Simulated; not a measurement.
# States layer by layer in four layers of 2H-MoTe₂

The density of states of four layers of 2H-MoTe₂, projected onto the atoms of each layer (PBE-D3(BJ), 18 × 18 k-points in the plane). Symbols along the top name the layers, the dashed line is the valence edge. The brightest or darkest 1 % of values share one colour.

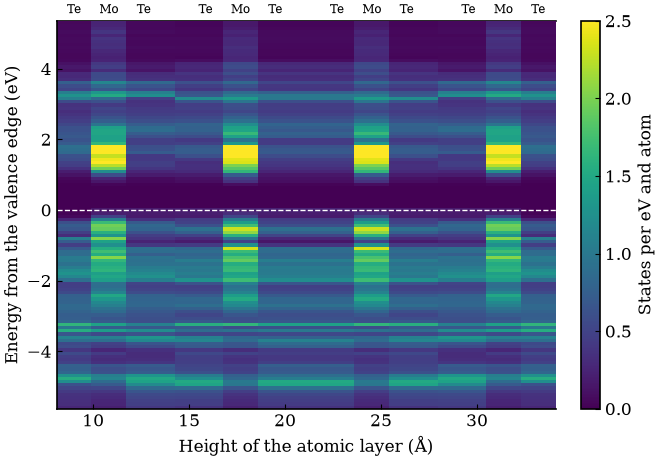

On this mesh of k-points the gap is 0.69 eV, and no layer has states in it. In the top 1 eV of the valence band the Mo layers at 10.8 and 31.4 Å have the most states per atom (1.25 per eV), in the lowest 1 eV of the conduction band the Mo layers at 10.8, 17.7, 24.5 and 31.4 Å (1.70). Spin–orbit coupling is left out.

Values given without a source come from calculations.

Measured cost: 83 s on 4 threads of Intel Xeon Platinum 8488C (Sapphire Rapids), shared host (SCF, bands and DOS, PBE-D3(BJ), Te2Mo, 12 atoms, k-mesh 18×18×1, cutoff 420 eV).
